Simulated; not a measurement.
CHF$_{2}$NSi: several calculations on one system

### Relaxation

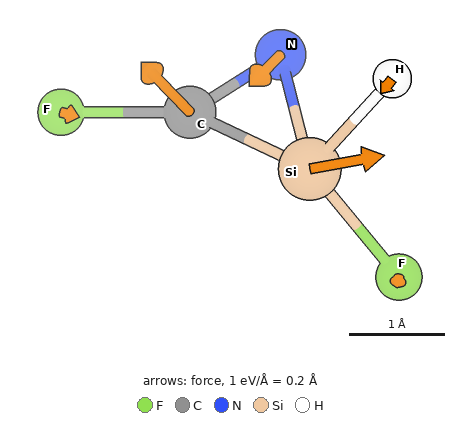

Starting geometry of CHF₂NSi with the computed forces as orange arrows. The picture is a ball-and-stick view, seen at a tilt.

The run was meant to prepare an end point of a later path (hydrogen shift) calculation, from a guessed geometry; whether the relaxed structure still is that end point isn't judged here.

All numbers below come from an electronic-structure code, RKS PBE-D4/6-31G*. (no spin polarisation; force threshold 0.02 eV/Å; at most 50 steps)

> What follows when this structure is relaxed?

It isn't relaxed: the largest force vector, on the C atom, is 5.26 eV/Å. The final displacements follow the starting forces only in part (cosine between the two patterns 0.42). The energy falls by 20.2 kcal/mol in 7 geometry steps. The largest force component goes from 5.2 to 0.019 eV/Å. The atom that moves furthest after the best rigid fit is the Si atom (0.36 Å). By element the largest moves are Si 0.36 Å, H 0.17 Å, F 0.15 Å, N 0.10 Å, C 0.09 Å. Some distances before and after: N–Si 2.012 → 1.808 Å, C–Si 1.689 → 1.772 Å, H–Si 1.542 → 1.485 Å, C–F 1.377 → 1.332 Å. Among the angles between lasting bonds that change: N–Si–H 98.8° → 121.2°, N–Si–F 100.8° → 119.2°, F–C–Si 146.3° → 161.2°. Cost: 14 s on 1 thread of Intel(R) Xeon(R) Platinum 8488C (Sapphire Rapids), with other jobs on the host, peak memory 0.16 GiB.

### Relaxation

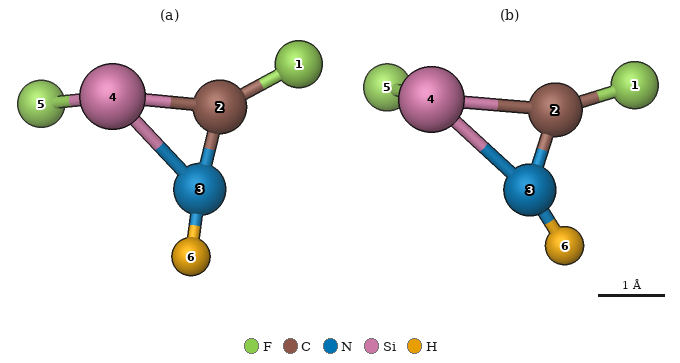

The structure of CHF2NSi before (left) and after (right) a relaxation, at one scale.

The picture is a ball-and-stick view, seen face on.

The run was meant to prepare an end point of a later path (hydrogen shift) calculation, from a guessed geometry; whether the relaxed structure still is that end point isn't judged here.

The calculation used RKS PBE-D4/6-31G* in the program.

The input:
```yaml
crystal:
  periodic: [false, false, false]
  atoms:
    - { symbol: F, position_ang: [1.4858, -1.6165, 0.7549] }
    - { symbol: C, position_ang: [0.4741, -0.7909, 0.3165] }
    - { symbol: "N", position_ang: [-0.7479, -1.0702, -0.0047] }
    - { symbol: Si, position_ang: [0.0289, 0.7826, -0.1077] }
    - { symbol: F, position_ang: [-0.1389, 1.0931, -1.6862] }
    - { symbol: H, position_ang: [-1.76692, -1.27724, 0.01336] }
basis:
  gaussian: { orbitals: "6-31G*" }
hamiltonian:
  xc: pbe
  dispersion: d4
relax:
  f_tol: 0.02
  max_steps: 50
```

Command:
```bash
dft run input.yaml --threads 1 --pin off --max-ram 2048MiB --backend cpu --events-out ev --progress --plain --runs-dir out
```

**Describe what moved and what it gained.**

After 9 geometry steps the energy has fallen by 1.645 eV. Largest force component: 5.8 eV/Å at the start, 0.015 eV/Å at the end. The largest move after the best rigid fit is that of H6, 0.55 Å. By element the largest moves are H 0.55 Å, F 0.38 Å, Si 0.36 Å, N 0.32 Å, C 0.09 Å. Some distances before and after: C2–Si4 1.689 → 1.968 Å, N3–Si4 2.012 → 2.077 Å, F1–C2 1.377 → 1.335 Å, Si4–F5 1.617 → 1.649 Å. Bond angles that change, for instance: Si4–N3–H6 124.2° → 164.7°, C2–N3–H6 164.6° → 127.0°, C2–Si4–F5 116.8° → 98.0°. Among other motions, torsion angles change about C2–Si4 by about 20°. Cost: 27 s on 1 thread of Intel(R) Xeon(R) Platinum 8488C (Sapphire Rapids), on a shared host, peak memory 0.16 GiB.

### Path

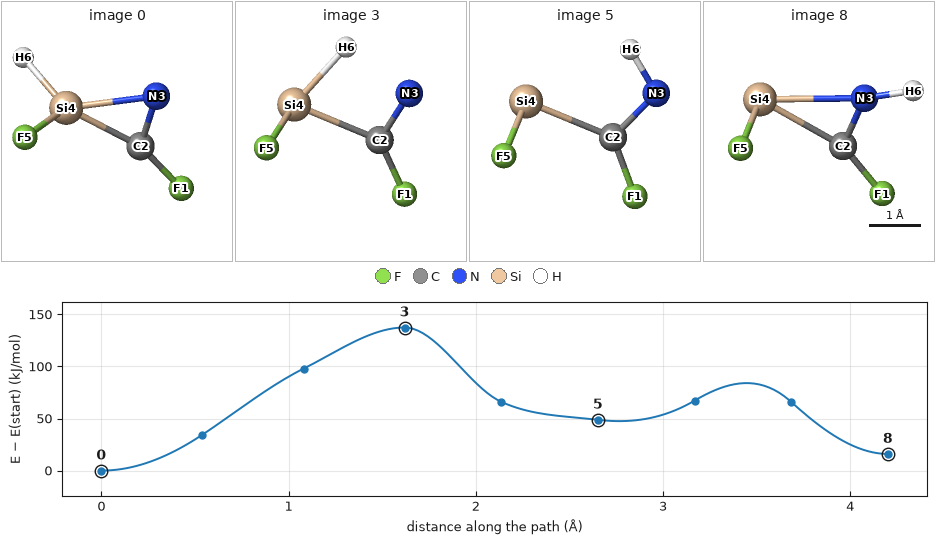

NEB run on CHF2NSi. Images are numbered from 0 (start) to 8 (end). The picture is a ball-and-stick view, seen from a free direction.

All numbers below come from an electronic-structure code, RKS PBE-D4/6-31G*. Run with 7 movable images; climbing image; force threshold 0.03 eV/Å; iteration limit 60; starting path through a guess of the saddle point.

Read off the barrier and say what moves.

Forward barrier 137.4 kJ/mol, backward barrier 121.5 kJ/mol, with image 3 at the top; the reaction energy is +15.9 kJ/mol. The profile has 2 maxima (images 3, 6) with a dip at image 5 (+48.8 kJ/mol), so the process runs in steps. The path has more than one stage, and so few images may leave a stage unresolved. Breaking: Si4–H6 (1.48 → 1.59 at the top → 3.08 Å). Forming: N3–H6 (2.87 → 1.58 at the top → 1.03 Å). The band converged in 31 iterations. The largest component of the band force went from 24 to 0.017 eV/Å. The climbing image converged on the top of the path. Its curvatures weren't checked.

Cost: 4.8 min on 1 thread of Intel(R) Xeon(R) Platinum 8488C (Sapphire Rapids), with other jobs on the host, peak memory 0.17 GiB.
